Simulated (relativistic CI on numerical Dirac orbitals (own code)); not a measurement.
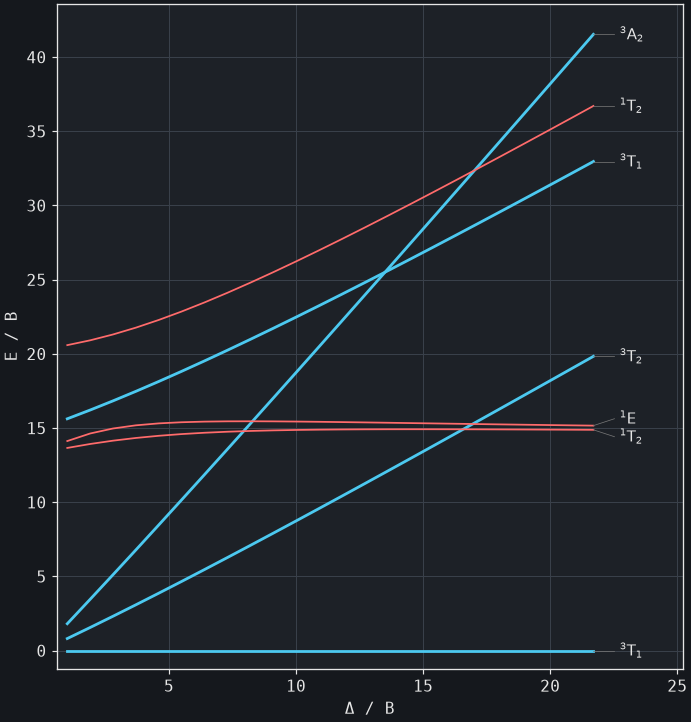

Energies of the terms of d⁸ in a tetrahedral field as Δ is swept, with B = 1,030 cm⁻¹, C = 4,280 cm⁻¹. Parametric ligand-field model of a d shell (Racah B and C, crystal field, no spin-orbit coupling), computed by exact diagonalisation. Parity subscripts are left off.

### Describe the ground state along the sweep.

The ground term is ³T₁ over the whole range. At Δ/B = 21.7 the lowest spin-allowed transitions from ³T₁ go to ³T₂ at 20,400 cm⁻¹ (490 nm), ³T₁ at 33,900 cm⁻¹ (295 nm) and ³A₂ at 42,800 cm⁻¹ (234 nm).
